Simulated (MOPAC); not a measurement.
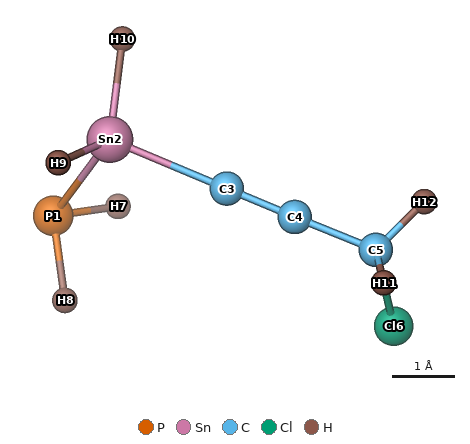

Fig. 1: The structure (ball-and-stick view, seen at a tilt; atoms are numbered from 1 in the order of the input). Sticks mark near contacts. Bond lengths as drawn: C–C 1.20 to 1.43 Å, C–Cl 1.82 Å, C–H 1.12 Å, C–Sn 2.08 Å, H–P 1.45 Å, H–Sn 1.69 Å and P–Sn 2.46 Å.

# Run report: C3H6ClPSn, property calculation

System: C3H6ClPSn, SMILES [PH2][SnH2][C]#CCCl.
Method: PM6-D3H4, closed shell, dispersion D3H4, COSMO solvent methanol (MOPAC 23.2.5).

The geometry was optimised with PM6-D3H4.

Input (job.mop)
```
CHARGE=0 PL ENPART BONDS EPS=32.6 1SCF SINGLET PM6-D3H4 AUX(PRECISION=9) THREADS=1


P -1.725721 1 2.601043 1 0.411499 1
Sn 0.544767 1 2.010453 1 -0.339138 1
C 0.565631 1 -0.058946 1 -0.185804 1
C 0.574691 1 -1.260488 1 -0.099800 1
C 0.603756 1 -2.689218 1 -0.006726 1
Cl -1.022696 1 -3.284458 1 0.557222 1
H -2.547161 1 1.718242 1 -0.401216 1
H -1.788550 1 1.948139 1 1.709401 1
H 1.707028 1 2.590768 1 0.748931 1
H 0.744356 1 2.373185 1 -1.982515 1
H 1.344420 1 -3.047008 1 0.755516 1
H 0.780582 1 -3.170428 1 -1.004545 1
```

Run as:
```bash
mopac job.mop
```

Output
```
MOPAC v23.2.5
PM6-D3H4 CALCULATION RESULTS

 *  PM6-D3H4   - CORRECT DISPERSION AND HYDROGEN BOND TERMS USING THE D3H4 METHOD
 *  SINGLET    - SPIN STATE DEFINED AS A SINGLET
 *
 *
 *
 *                 CHARGE ON SYSTEM = 0
 *
 *
 *
 *  EPS=32.6   - USE COSMO IMPLICIT SOLVATION MODEL
 *  1SCF       - DO 1 SCF AND THEN STOP
 *  THREADS=1  - MULTI-THREADING NOT USED
 *  AUX        - OUTPUT AUXILIARY INFORMATION
 *  ENPART     - ENERGY TO BE PARTITIONED INTO COMPONENTS
 *  BONDS      - FINAL BOND-ORDER MATRIX TO BE PRINTED
 *  PL         - MONITOR CONVERGENCE IN DENSITY MATRIX
CHARGE=0 PL ENPART BONDS EPS=32.6 1SCF SINGLET PM6-D3H4 AUX(PRECISION=9) THREADS=1

   ATOM   CHEMICAL          X               Y               Z
  NUMBER   SYMBOL      (ANGSTROMS)     (ANGSTROMS)     (ANGSTROMS)

     1       P         -1.72572100  *   2.60104300  *   0.41149900  *
     2      Sn          0.54476700  *   2.01045300  *  -0.33913800  *
     3       C          0.56563100  *  -0.05894600  *  -0.18580400  *
     4       C          0.57469100  *  -1.26048800  *  -0.09980000  *
     5       C          0.60375600  *  -2.68921800  *  -0.00672600  *
     6      Cl         -1.02269600  *  -3.28445800  *   0.55722200  *
     7       H         -2.54716100  *   1.71824200  *  -0.40121600  *
     8       H         -1.78855000  *   1.94813900  *   1.70940100  *
     9       H          1.70702800  *   2.59076800  *   0.74893100  *
    10       H          0.74435600  *   2.37318500  *  -1.98251500  *
    11       H          1.34442000  *  -3.04700800  *   0.75551600  *
    12       H          0.78058200  *  -3.17042800  *  -1.00454500  *

          CARTESIAN COORDINATES

    NO.       ATOM           X           Y           Z

     1         P         -1.7257      2.6010      0.4115
     2        Sn          0.5448      2.0105     -0.3391
     3         C          0.5656     -0.0589     -0.1858
     4         C          0.5747     -1.2605     -0.0998
     5         C          0.6038     -2.6892     -0.0067
     6        Cl         -1.0227     -3.2845      0.5572
     7         H         -2.5472      1.7182     -0.4012
     8         H         -1.7885      1.9481      1.7094
     9         H          1.7070      2.5908      0.7489
    10         H          0.7444      2.3732     -1.9825
    11         H          1.3444     -3.0470      0.7555
    12         H          0.7806     -3.1704     -1.0045

           Empirical Formula: C3 H6 P Sn Cl  =    12 atoms

      MOLECULAR POINT GROUP   :   Cs

 SINGLET STATE CALCULATION

      RHF CALCULATION, NO. OF DOUBLY OCCUPIED LEVELS = 17

 ITERATION   1 PLS= 0.100E+01 0.000E+00 ENERGY     4577.299384 DELTAE 4477.2993844
 ITERATION   2 PLS= 0.112E+01 0.000E+00 ENERGY      100.642447 DELTAE-4476.6569374
 ITERATION   3 PLS= 0.799E-01 0.000E+00 ENERGY       73.812141 DELTAE  -26.8303064
 ITERATION   4 PLS= 0.488E-01 0.000E+00 ENERGY       23.633825 DELTAE  -50.1783153
 ITERATION   5 PLS= 0.111E-01 0.000E+00 ENERGY       54.022253 DELTAE   30.3884279
 ITERATION   6 PLS= 0.223E-01 0.000E+00 ENERGY       53.268991 DELTAE   -0.7532617
 ITERATION   7 PLS= 0.113E-01 0.000E+00 ENERGY       52.823680 DELTAE   -0.4453114
 ITERATION   8 PLS= 0.204E-02 0.000E+00 ENERGY       53.050625 DELTAE    0.2269454
 ITERATION   9 PLS= 0.888E-03 0.000E+00 ENERGY       53.049320 DELTAE   -0.0013058
 ITERATION  10 PLS= 0.507E-03 0.000E+00 ENERGY       53.048357 DELTAE   -0.0009630
 ITERATION  11 PLS= 0.819E-04 0.000E+00 ENERGY       53.048861 DELTAE    0.0005047
 ITERATION   1 PLS= 0.411E-04 0.000E+00 ENERGY       46.067630 DELTAE  -53.9323698
 ITERATION   2 PLS= 0.257E-01 0.000E+00 ENERGY       45.325560 DELTAE   -0.7420701
 ITERATION   3 PLS= 0.102E-01 0.000E+00 ENERGY       45.179128 DELTAE   -0.1464316
 ITERATION   4 PLS= 0.542E-02 0.000E+00 ENERGY       45.094586 DELTAE   -0.0845422
 ITERATION   5 PLS= 0.897E-03 0.000E+00 ENERGY       45.131413 DELTAE    0.0368271
 ITERATION   6 PLS= 0.549E-03 0.000E+00 ENERGY       45.131042 DELTAE   -0.0003716
 ITERATION   7 PLS= 0.337E-03 0.000E+00 ENERGY       45.130417 DELTAE   -0.0006253
 ITERATION   8 PLS= 0.388E-04 0.000E+00 ENERGY       45.130808 DELTAE    0.0003916

 -------------------------------------------------------------------------------
 CHARGE=0 PL ENPART BONDS EPS=32.6 1SCF SINGLET PM6-D3H4 AUX(PRECISION=9) THREADS=1

     1SCF WAS SPECIFIED, SO BFGS WAS NOT USED
     SCF FIELD WAS ACHIEVED

                              PM6-D3H4 CALCULATION

          FINAL HEAT OF FORMATION =         45.13081 KCAL/MOL =     188.82730 KJ/MOL
          VAN DER WAALS AREA      =        180.18 SQUARE ANGSTROMS

          DIELECTRIC ENERGY       =         -0.39176 EV
          COSMO AREA              =        180.18 SQUARE ANGSTROMS
          COSMO VOLUME            =        175.56 CUBIC ANGSTROMS

          IONIZATION POTENTIAL    =          9.658799 EV
          HOMO LUMO ENERGIES (EV) =         -9.659  0.138
          NO. OF FILLED LEVELS    =         17
          MOLECULAR WEIGHT        =        227.1972         POINT GROUP:  Cs

          MOLECULAR DIMENSIONS (Angstroms)

            Atom       Atom       Distance
            H     9   Cl     6     6.48124
            H    11    H     7     5.67330
            H     8    H    10     4.10492

          SCF CALCULATIONS        =          2

          WALL-CLOCK TIME         =      0.031 SECONDS
          COMPUTATION TIME        =      0.029 SECONDS

   ATOM   CHEMICAL          X               Y               Z
  NUMBER   SYMBOL      (ANGSTROMS)     (ANGSTROMS)     (ANGSTROMS)

     1       P         -1.72572100  *   2.60104300  *   0.41149900  *
     2      Sn          0.54476700  *   2.01045300  *  -0.33913800  *
     3       C          0.56563100  *  -0.05894600  *  -0.18580400  *
     4       C          0.57469100  *  -1.26048800  *  -0.09980000  *
     5       C          0.60375600  *  -2.68921800  *  -0.00672600  *
     6      Cl         -1.02269600  *  -3.28445800  *   0.55722200  *
     7       H         -2.54716100  *   1.71824200  *  -0.40121600  *
     8       H         -1.78855000  *   1.94813900  *   1.70940100  *
     9       H          1.70702800  *   2.59076800  *   0.74893100  *
    10       H          0.74435600  *   2.37318500  *  -1.98251500  *
    11       H          1.34442000  *  -3.04700800  *   0.75551600  *
    12       H          0.78058200  *  -3.17042800  *  -1.00454500  *

                             CARTESIAN COORDINATES

   1    P       -1.725721000     2.601043000     0.411499000
   2   Sn        0.544767000     2.010453000    -0.339138000
   3    C        0.565631000    -0.058946000    -0.185804000
   4    C        0.574691000    -1.260488000    -0.099800000
   5    C        0.603756000    -2.689218000    -0.006726000
   6   Cl       -1.022696000    -3.284458000     0.557222000
   7    H       -2.547161000     1.718242000    -0.401216000
   8    H       -1.788550000     1.948139000     1.709401000
   9    H        1.707028000     2.590768000     0.748931000
  10    H        0.744356000     2.373185000    -1.982515000
  11    H        1.344420000    -3.047008000     0.755516000
  12    H        0.780582000    -3.170428000    -1.004545000

           Empirical Formula: C3 H6 P Sn Cl  =    12 atoms

      MOLECULAR POINT GROUP   :   Cs

                  EIGENVALUES
 -27.90614 -26.09070 -24.24883 -20.96548 -18.35272 -16.44082 -15.61882 -14.96674
 -14.42543 -13.01095 -12.06104 -11.90903 -11.26513 -11.21563 -10.86914 -10.53589
  -9.65880   0.13777   1.05840   1.62764   1.93477   2.33389   3.27984   3.78213
   4.18325   4.56570   4.60507   5.06891   5.21396   7.05661  89.62701  89.66744
  89.73330  90.23977  90.24308 137.52730 137.58485 137.86928 138.00017 138.13531

              NET ATOMIC CHARGES AND DIPOLE CONTRIBUTIONS

  ATOM NO.   TYPE          CHARGE      No. of ELECS.   s-Pop       p-Pop       d-Pop
    1          P          -0.265763        5.2658     1.63097     3.62379     0.01101
    2         Sn           0.455485        3.5445     1.29407     2.25045
    3          C          -0.274959        4.2750     1.24825     3.02671
    4          C          -0.156878        4.1569     1.11585     3.04103
    5          C          -0.096443        4.0964     1.10775     2.98869
    6         Cl          -0.230663        7.2307     1.99135     5.23316     0.00615
    7          H           0.071928        0.9281     0.92807
    8          H           0.071730        0.9283     0.92827
    9          H           0.020967        0.9790     0.97903
   10          H           0.020562        0.9794     0.97944
   11          H           0.191843        0.8082     0.80816
   12          H           0.192191        0.8078     0.80781
 DIPOLE           X         Y         Z       TOTAL
 POINT-CHG.     3.777     3.016    -1.462     5.050
 HYBRID        -0.232    -2.795     0.343     2.825
 SUM            3.545     0.222    -1.119     3.724

          ATOMIC ORBITAL ELECTRON POPULATIONS

     Atom    s        px        py        pz      x^2-y^2     xz        z^2       yz        xy
    1  P   1.63097   1.09940   1.48004   1.04434   0.00171   0.00220   0.00204   0.00285   0.00222
    2 Sn   1.29407   0.78359   0.60338   0.86348
    3  C   1.24825   0.95096   1.08712   0.98863
    4  C   1.11585   1.04328   0.96892   1.02883
    5  C   1.10775   0.87053   0.97619   1.14197
    6 Cl   1.99135   1.40195   1.90548   1.92574   0.00189   0.00154   0.00083   0.00030   0.00159
    7  H   0.92807
    8  H   0.92827
    9  H   0.97903
   10  H   0.97944
   11  H   0.80816
   12  H   0.80781

          BONDING CONTRIBUTION OF EACH M.O.

  1.2752  1.0969  1.5066  1.4556  1.6089  1.8098  1.7519  1.8519  2.0308  1.7378
  1.9816  1.9468  0.6153  0.3991  1.6460  1.7094  0.8340 -1.9445 -2.2120 -2.0016
 -1.8956 -1.6922 -1.8314 -1.8850 -2.0105 -1.9094 -1.9885 -1.9326 -1.9257 -1.9703
 -0.0096 -0.0036 -0.0060 -0.0001 -0.0004 -0.0033 -0.0052 -0.0046 -0.0107 -0.0147

            (VALENCIES)   BOND ORDERS

     1  P     (2.996)     7  H 0.988     8  H 0.988     2 Sn 0.950    10  H 0.020     9  H 0.020     3  C 0.020

     2 Sn     (3.665)     1  P 0.950     9  H 0.937    10  H 0.937     3  C 0.823     5  C 0.010

     3  C     (3.848)     4  C 2.906     2 Sn 0.823     6 Cl 0.035     1  P 0.020     5  C 0.016    12  H 0.013
                         11  H 0.013    10  H 0.011     9  H 0.011

     4  C     (3.982)     3  C 2.906     5  C 1.041

     5  C     (3.879)     4  C 1.041    11  H 0.945    12  H 0.945     6 Cl 0.921     3  C 0.016     2 Sn 0.010

     6 Cl     (0.972)     5  C 0.921     3  C 0.035

     7  H     (0.995)     1  P 0.988

     8  H     (0.995)     1  P 0.988

     9  H     (1.000)     2 Sn 0.937    10  H 0.021     1  P 0.020     3  C 0.011

    10  H     (1.000)     2 Sn 0.937     9  H 0.021     1  P 0.020     3  C 0.011

    11  H     (0.963)     5  C 0.945     3  C 0.013

    12  H     (0.963)     5  C 0.945     3  C 0.013

            For more detail of energy partitioning, add keyword 'LARGE'

                    Total contribution from hydrogen bonds:         0.000 disp.:   -1.091 Tot:    -1.091 kcal/mol

***  SUMMARY OF ENERGY PARTITION  ***
 ---------------------------------------
     ONE-CENTER TERMS

 ELECTRON-NUCLEAR  (ONE-ELECTRON)        -1322.0866 EV
 ELECTRON-ELECTRON (TWO-ELECTRON)          538.0381 EV

 TOTAL OF ONE-CENTER TERMS                -784.0485 EV
 ---------------------------------------
     TWO-CENTER TERMS

 RESONANCE ENERGY                         -130.7782 EV
 EXCHANGE ENERGY                           -58.0343 EV

 EXCHANGE + RESONANCE ENERGY:             -188.8124 EV

 ELECTRON-ELECTRON REPULSION              2130.5541 EV
 ELECTRON-NUCLEAR ATTRACTION             -4306.1604 EV
 NUCLEAR-NUCLEAR REPULSION                2229.8182 EV

 TOTAL ELECTROSTATIC INTERACTION            54.2119 EV

 GRAND TOTAL OF TWO-CENTER TERMS          -134.6005 EV
 ---------------------------------------
 ETOT (EONE + ETWO)                       -918.6490 EV

 *                    *
 * JOB ENDED NORMALLY *
 *                    *

 TOTAL JOB TIME:             0.04 SECONDS

 == MOPAC DONE ==
```

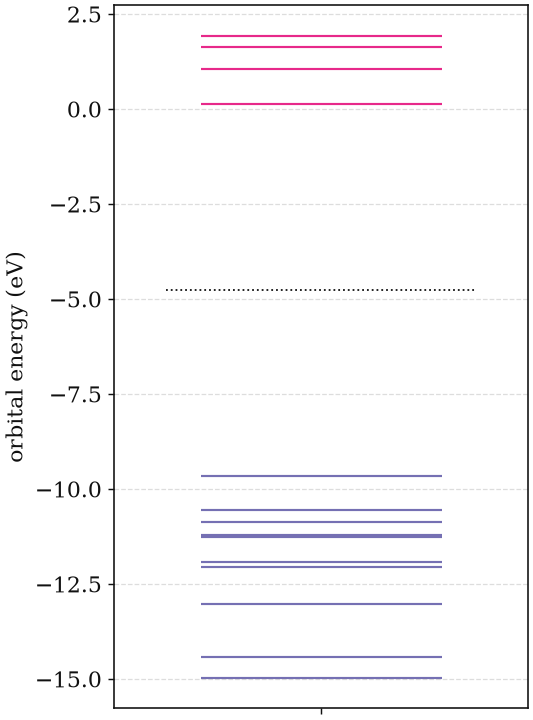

Fig. 2: Orbital energies near the frontier; the dotted line parts filled from empty levels, and levels within 0.02 eV of each other stand side by side. Highest filled −9.66 eV, lowest empty 0.14 eV, 9.80 eV apart.

Key numbers

- outcome: converged
- heat of formation: 45.13 kcal/mol
- basis functions: 40
- HOMO: −9.66 eV
- LUMO: 0.14 eV
- dipole moment: 3.72 D
- hardware: 1 thread of Arm Neoverse N1, 98 GiB of memory available, shared host
- peak memory: 0.11 GiB

Notes

MOPAC's energies along a path are heats of formation.
